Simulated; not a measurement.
# Stretching a chain: linear Sc chain

Runs of a linear Sc chain, by PBE; each point is a run of its own.

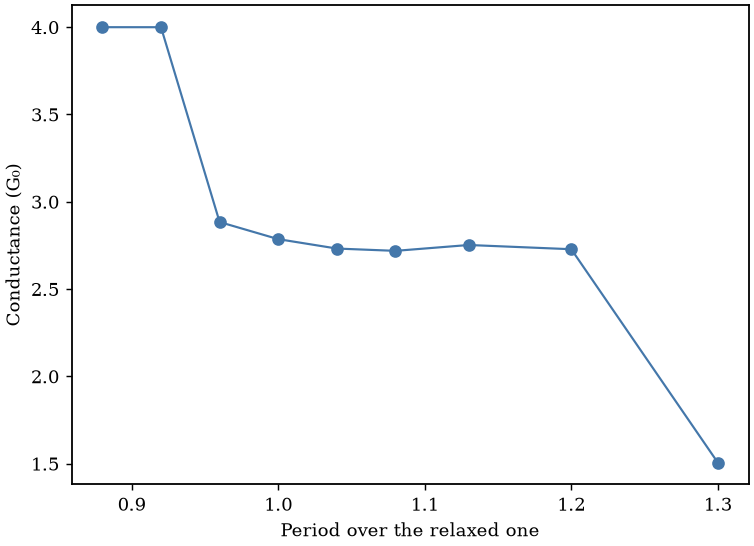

At the relaxed period the conductance is 2.79 G₀; squeezed to 0.88 of it the chain has 4.00 and drawn out to 1.30 it has 1.51. The sizes of the chain's magnetic moments add up to 0.0 μB a cell at 0.88 and 1.4 at 1.3. They change most between 0.92 and 0.96, from 0.0 to 1.8 μB, where the conductance goes from 4.00 to 2.88 G₀; runs started from other moments may change elsewhere. The atoms stay evenly spaced along the axis here, where a real chain might bend, pair up or break. The values count the open channels of a perfect chain, without contacts. Thermal smearing or an odd number of channels over both spins keeps some of them from being whole numbers.

| Period over the relaxed one | Conductance (G₀) |
| --- | --- |
| 0.88 | 4.00 |
| 0.92 | 4.00 |
| 0.96 | 2.88 |
| 1 | 2.79 |
| 1.04 | 2.73 |
| 1.08 | 2.72 |
| 1.13 | 2.75 |
| 1.2 | 2.73 |
| 1.3 | 1.51 |

Unless a measurement is named, the values are calculated.

Measured cost of this study's runs, whether or not they are used above (SCF and transmission, PBE, spin-polarised, Sc, 1 atom, cutoff 420 eV), all on 4 threads of Arm Neoverse V2, shared host:

| k-mesh | wall time |
| --- | --- |
| 1×1×31 | 23 s |
| 1×1×30 | 21 s |
| 1×1×29 | 18 s |
| 1×1×28 | 16 s |
| 1×1×27 | 14 s |
| 1×1×26 | 14 s |
| 1×1×25 | 23 s |
| 1×1×23 | 22 s |
| 1×1×21 | 44 s |
